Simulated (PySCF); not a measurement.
# C₇H₁₅NSi: what the fields show

```xyz
24

C     2.9619   -1.1884   -1.4900
C     2.1530   -0.3817   -0.8088
Si    2.5949    1.2625    0.0157
C     0.7540   -0.6824   -0.6042
N     0.1074    0.1723    0.0612
C    -1.2995    0.0571    0.3747
C    -1.6606    1.3048    1.1870
C    -2.1359    0.0163   -0.9116
C    -1.5623   -1.2015    1.2129
H     4.0024   -0.9506   -1.6348
H     2.6208   -2.1153   -1.9313
H     1.8317    2.3461   -0.5957
H     4.0274    1.4876   -0.2416
H     2.3853    1.1687    1.4570
H     0.3363   -1.6082   -1.0236
H    -1.4584    2.1976    0.6014
H    -1.0558    1.3455    2.0888
H    -2.7118    1.2910    1.4642
H    -1.8984   -0.8671   -1.5006
H    -1.9298    0.8981   -1.5147
H    -3.1955   -0.0040   -0.6689
H    -1.3181   -2.1002    0.6504
H    -0.9512   -1.1807    2.1128
H    -2.6095   -1.2477    1.5015
```

Geometry: GFN2-xTB.

Level of theory: PBE0/pcSseg-1, SCF density, gas phase, non-relativistic in PySCF.

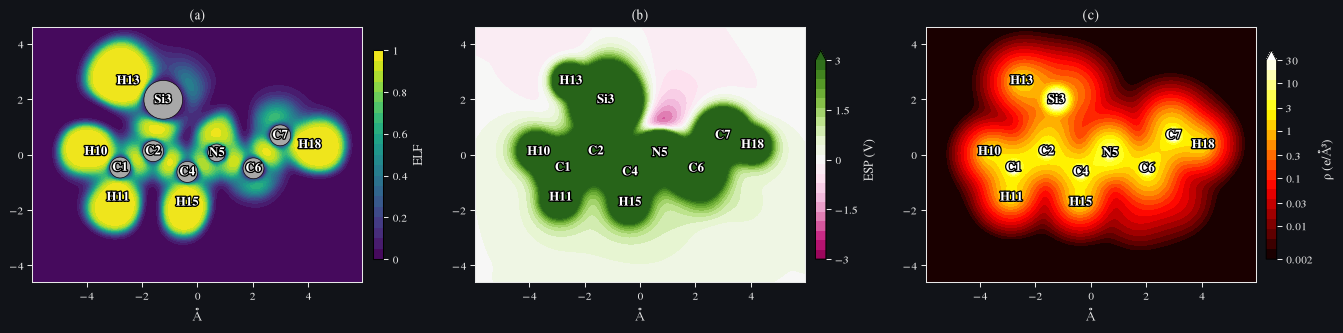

Figure 1. (a) ELF; (b) molecular electrostatic potential; (c) electron density on the plane of atoms C2, C4 and H15. Grey discs cover the atomic cores in the ELF map.

> Read the bonding off the picture.

The section cuts through C, Si, N and H sites.
C–N (1.26 Å): ρ is about 2.8 e/Å³ halfway; the ELF peaks at about 0.90 between the atoms (a short, multiple covalent bond).
C–C (1.33 Å): ρ is about 2.3 e/Å³ halfway; the ELF peaks at about 0.90 between the atoms; a short, multiple covalent bond.
C–Si (1.89 Å): ρ at the midpoint is about 0.92 e/Å³; the ELF peaks at about 1 between the atoms (localised, covalent bonding).
C–H (1.08 Å): the density is about 2.1 e/Å³ at the midpoint; the ELF climbs to about 1 towards the hydrogen, as it does in any bond to H: a covalent bond by its length.
C–C (1.45 Å): ρ is about 1.9 e/Å³ halfway; the ELF peaks at about 0.95 between the atoms (a covalent bond).
The ELF also peaks beside N5, away from the bonds: lone-pair regions.
In this plane, outside the dense part of the molecule, the potential is most negative (−1.9 V) near N5.

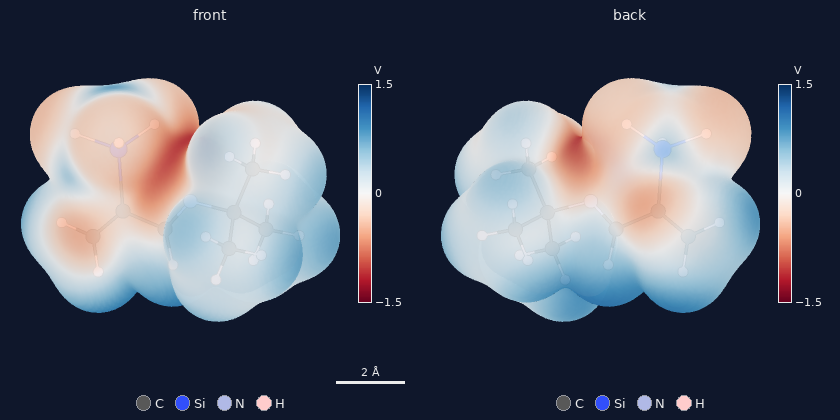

Figure 2. The molecular electrostatic potential painted on the density surface at 0.002 e/bohr³, seen from the front and from behind; the colour scale runs from red (negative) to blue (positive).

> Which sites attract a positive test charge, and which a negative one?

A positive charge is drawn to the negative regions and a negative charge to the positive ones. The most negative region (about −1.1 V, or −25 kcal/mol for a unit charge) lies over N5 and C7, the most positive (about +1.0 V, or +23 kcal/mol for a unit charge) over H11 and H15.

The PBE0/pcSseg-1 NMR shielding run behind this (24 atoms in its input) took 2.8 min on one thread of Intel Xeon at 2.5 GHz, with a peak memory of 1.1 GiB. The host was shared, so the time is rough.
